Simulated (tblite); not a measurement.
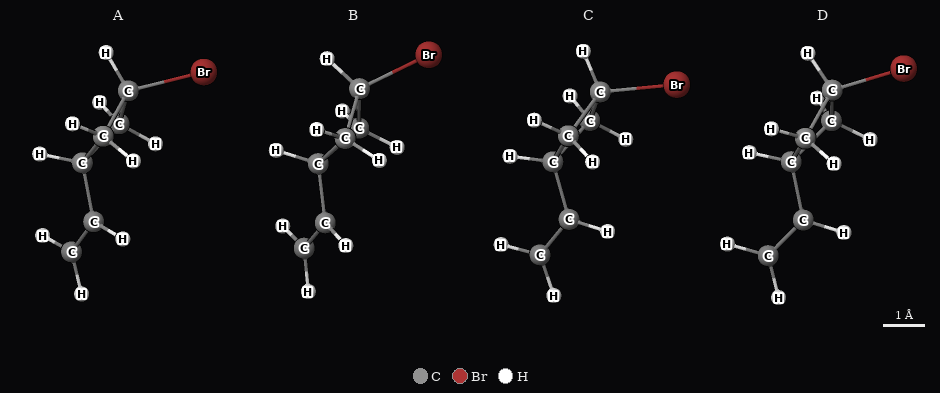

4 geometries from one relaxation of C6H9Br, in shuffled order. The picture is a ball-and-stick view, seen from a free direction.

The calculation used tblite 0.8.0, GFN2-xTB geometry optimisation, gas phase. 

Put them in the order of the run, from the start to the converged end.

B, A, C, D. They are steps 0, 33, 61, 92, at +29.1 kJ/mol, +3.88 kJ/mol, +2.32 kJ/mol relative to the last. The atom that moves furthest after the best rigid fit is an H atom (1.13 Å). By element the largest moves are H 1.13 Å, Br 0.53 Å, C 0.40 Å. Among the contacts that change: C–C 1.353 → 1.320 Å, C–C 1.552 → 1.527 Å, Br–C 1.939 → 1.959 Å, C–C 1.567 → 1.547 Å. Among the angles between lasting bonds that change: Br–C–H 111.2° → 105.6°, C–C–C 119.2° → 124.3°, C–C–H 120.2° → 115.3°. Among other motions, torsion angles change about C–C by about 50°. Over 92 geometry steps the energy falls by 29.1 kJ/mol.

Time and hardware: the GFN2-xTB geometry optimisation behind this (16 atoms in its input) took 0.59 s of wall time on one thread of Intel Xeon Platinum 8581C, with a peak memory of 0.18 GiB. The host was shared with other jobs.
